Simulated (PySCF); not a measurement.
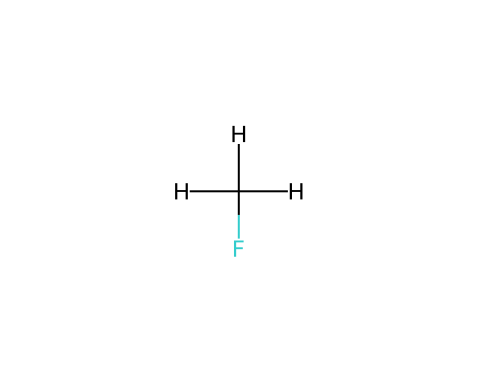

2D structure.

Write the SMILES.

CF

What is the molecular formula?

CH3F.

An optimisation with PBE0-D3(BJ)/def2-SVP gave a structure of which point group?

C3v.

The parts below concern this one geometry. Atoms keep their numbers from picture to picture. Computed geometry: PBE0-D3(BJ)/def2-SVP optimisation. No frequency run is at hand to confirm it as a minimum.

**Shape**

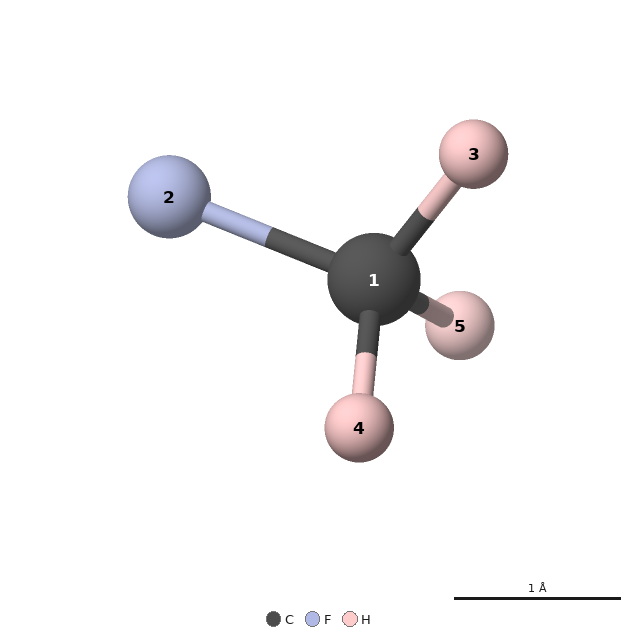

Numbered structure. No frequency run is at hand to confirm it as a minimum.

How are the neighbours of atom 1 arranged?

C1 has 4 neighbours (F2 at 1.36, H3 at 1.10, H4 at 1.10, H5 at 1.10 Å); the arrangement is tetrahedral.

**Levels of theory compared**

No frequency run is at hand to confirm it as a minimum. Program: PySCF 2.14.0.

Compare dipole (D), HOMO–LUMO gap (eV), HOMO energy (eV) at these levels: BHandHLYP/aug-pcX-1 (pcseg-1 on H); PBE0/def2-SVPD; PBE0/def2-SVPD in chloroform (IEF-PCM); PBE0/def2-SVPD in tetrahydrofuran (IEF-PCM); PBE0/pcSseg-1 in chloroform (IEF-PCM); PBE0/pcSseg-1 in tetrahydrofuran (IEF-PCM); WP04/pcSseg-1 in chloroform (IEF-PCM); ωB97X-D/pcSseg-1 in chloroform (IEF-PCM).

| level | dipole (D) | HOMO–LUMO gap (eV) | HOMO energy (eV) |
| --- | --- | --- | --- |
| BHandHLYP/aug-pcX-1 (pcseg-1 on H) | 1.85 | 12.64 | −11.65 |
| PBE0/def2-SVPD | 1.77 | 10.77 | −9.90 |
| PBE0/def2-SVPD in chloroform (IEF-PCM) | 2.03 | 10.85 | −9.82 |
| PBE0/def2-SVPD in tetrahydrofuran (IEF-PCM) | 2.07 | 10.86 | −9.81 |
| PBE0/pcSseg-1 in chloroform (IEF-PCM) | 2.08 | 11.63 | −9.60 |
| PBE0/pcSseg-1 in tetrahydrofuran (IEF-PCM) | 2.11 | 11.66 | −9.59 |
| WP04/pcSseg-1 in chloroform (IEF-PCM) | 2.20 | 11.34 | −10.88 |
| ωB97X-D/pcSseg-1 in chloroform (IEF-PCM) | 2.13 | 15.55 | −11.60 |

**NMR shielding**

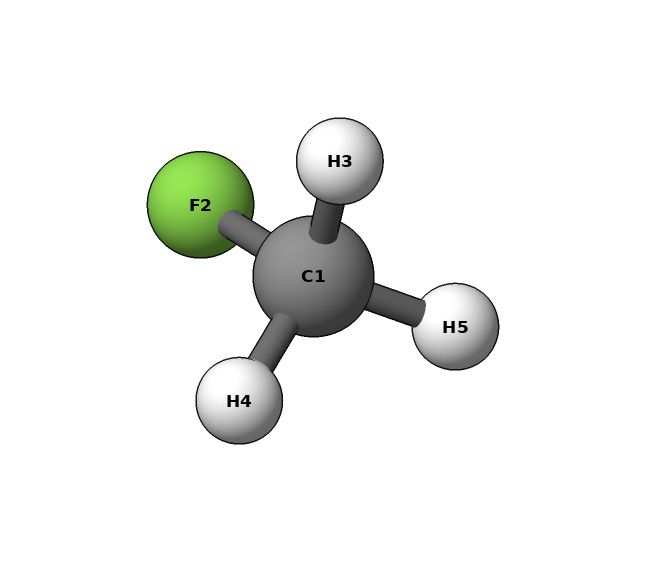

No frequency run is at hand to confirm it as a minimum. Properties computed with GIAO PBE0/pcSseg-1 NMR shielding, non-relativistic, IEF-PCM tetrahydrofuran (PySCF 2.14.0). Principal shieldings σ11 ≤ σ22 ≤ σ33, span Ω = σ33 − σ11, skew κ = 3(σiso − σ22)/Ω.

Give the shielding tensors of the C atoms.

```csv
atom,σ11,σ22,σ33,σiso,Ω,κ
C1,77.9,78.0,181.5,112.5,103.6,1.00
```

Shieldings and span in ppm.

**Charges**

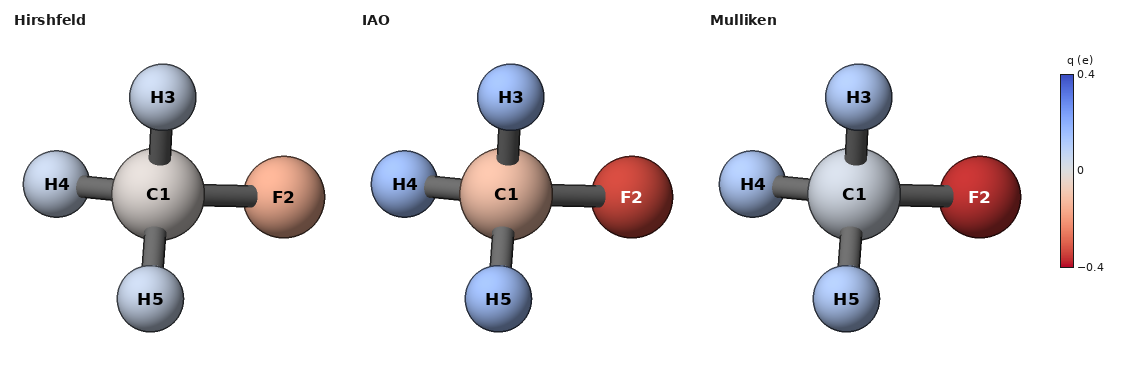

Atomic charges of one calculation by 3 schemes, on one colour scale. No frequency run is at hand to confirm it as a minimum. Method: PBE0/pcSseg-1 in chloroform (IEF-PCM) (PySCF 2.14.0).

Which scheme gives the most polar picture (largest mean size of the charges)?

The IAO charges are the largest in size here, and the Hirshfeld charges the smallest.

List the charges (e), one line for each set of equivalent atoms.

```json
{"atom": "C1", "Hirshfeld": "−0.01", "IAO": "−0.10", "Mulliken": "0.03"}
{"atom": "F2", "Hirshfeld": "−0.14", "IAO": "−0.33", "Mulliken": "−0.36"}
{"atom": "H3, H4, H5", "Hirshfeld": "0.05", "IAO": "0.14", "Mulliken": "0.11"}
```

Mulliken values depend strongly on the basis set and can even reverse the polarity of a bond.

Run times: 9 timed runs behind this (inputs of 5 atoms) took 0.93 to 2.1 s of wall time each (median 1.4 s), on one thread of Intel Xeon Platinum 8375C. Among them: WP04/pcSseg-1 NMR shielding, 0.96 s; wB97X-D/pcSseg-1 NMR shielding, 1.1 s; PBE0/pcSseg-1 NMR shielding (2 runs), 0.93 to 1.8 s each; TDDFT PBE0/def2-SVPD (3 runs), 1.4 to 1.5 s each; PBE0-D3(BJ)/def2-SVP geometry optimisation, 2.1 s. Each time covers all that its run computed. The hosts were shared with other jobs, which can slow a run.
